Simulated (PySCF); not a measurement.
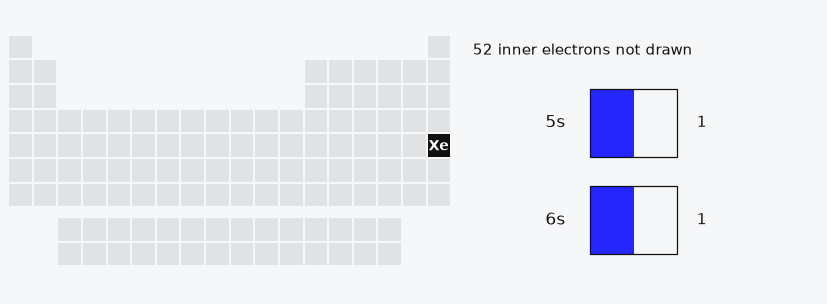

Fig. 1: Left, the place of xenon in the periodic table; right, the outer shells of the nominal configuration: a box for each of the 2l + 1 orbitals, shaded by the share of the shell that is filled, with the electron count at the right.

**Atomic calculation, with input and output: Xe**

- system: Xe, configuration 1s2 2s2 2p6 3s2 3p6 3d10 4s2 4p6 4d10 5s1 5p6 6s1, multiplicity 3.
- method: unrestricted HF, aug-cc-pVQZ-DK3, spin-free X2C-1e, Gaussian nucleus (PySCF)

Input file:
```python
from pyscf import gto, scf, dft, mp, cc
import basis_set_exchange as bse
mol = gto.M(atom="Xe 0 0 0", charge=0, spin=2, symmetry="D2h",
            basis=gto.basis.parse(bse.get_basis("aug-cc-pVQZ-DK3", elements=["Xe"], fmt="nwchem")),
            nucmod="G")
mf = scf.UHF(mol).sfx2c1e()
mf.irrep_nelec = {'Ag': (10, 8), 'B1g': (2, 2), 'B2g': (2, 2), 'B3g': (2, 2), 'B1u': (4, 4), 'B2u': (4, 4), 'B3u': (4, 4)}
mf.kernel()
```

The script is an equivalent of what the driver set up; the driver started from orbitals of its own, so the log can be shorter than this script's would be, and it computed the properties (radii, ⟨L²⟩, response) afterwards. It held the occupations shell by shell, which the script's counts by irreducible representation don't always enforce.

Log (extracts):
```
damping factor = 0
level_shift factor = 0
DIIS = <class 'pyscf.scf.diis.CDIIS'>
diis_start_cycle = 1
diis_space = 10
diis_damp = 0
SCF conv_tol = 1e-09
SCF conv_tol_grad = None
number electrons alpha = 28  beta = 26
cycle= 1 E= -7442.31832868109  delta_E= -1.58e-09  |g|= 1.15e-05  |ddm|= 0.000816
cycle= 2 E= -7442.31832868139  delta_E= -2.95e-10  |g|= 5.11e-06  |ddm|= 0.000334
converged SCF energy = -7442.31832868139  <S^2> = 2.0087942  2S+1 = 3.0058571
```

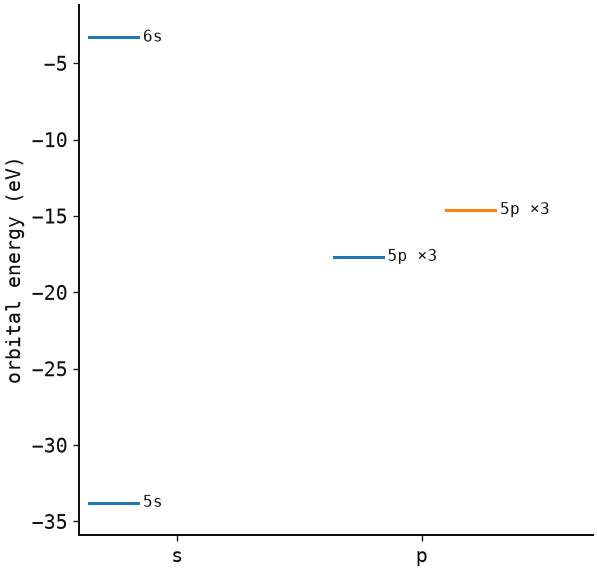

Fig. 2: Orbital energies of the mean field, from the top down to −33.8 eV, by angular momentum, α spin at the left of each column and β at the right; ×n counts the orbitals under one label. Empty levels that the record names by l alone aren't drawn. The highest filled orbital is 6s α at −3.32 eV, the lowest empty one s β at −20.1 eV.

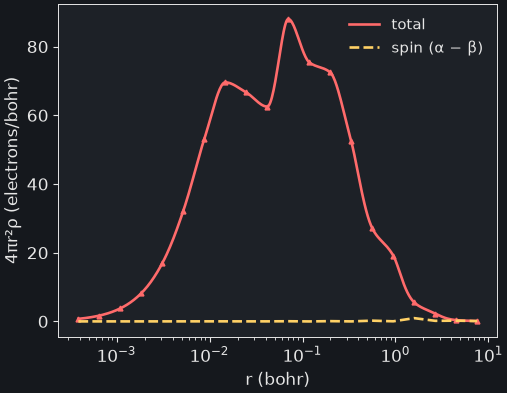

Fig. 3: Spherically averaged radial density 4πr²ρ of the mean field and its spin part; markers are the stored points, which are sparse, and the line is a monotone interpolation between them. The largest stored value is 88.0 electrons/bohr at r = 0.070 bohr. Root-mean-square radii of the shells: 4s 0.762, 4p 0.814, 4d 0.942, 5s 1.95, 5p 2.37, 6s 5.72 bohr.

Summary:

| quantity | value |
| --- | --- |
| outcome | converged |
| total energy | −7442.3183 hartree |
| ⟨S²⟩ | 2.009 |
| SCF iterations | 2 |
| hardware | 1 CPU thread, shared host |
| CPU time | 7.4 s (integrals apart) |

Notes:

The driver held the occupations shell by shell, and empty s levels lie below the filled 5p. Radii and densities are those of the two-component orbitals, without the picture-change correction, so the innermost s shells come out slightly too small (about 1 % for 1s near Z = 40, more for heavier atoms). This is not the ground configuration of the species. To bear in mind: unstable response matrix: no polarizability.
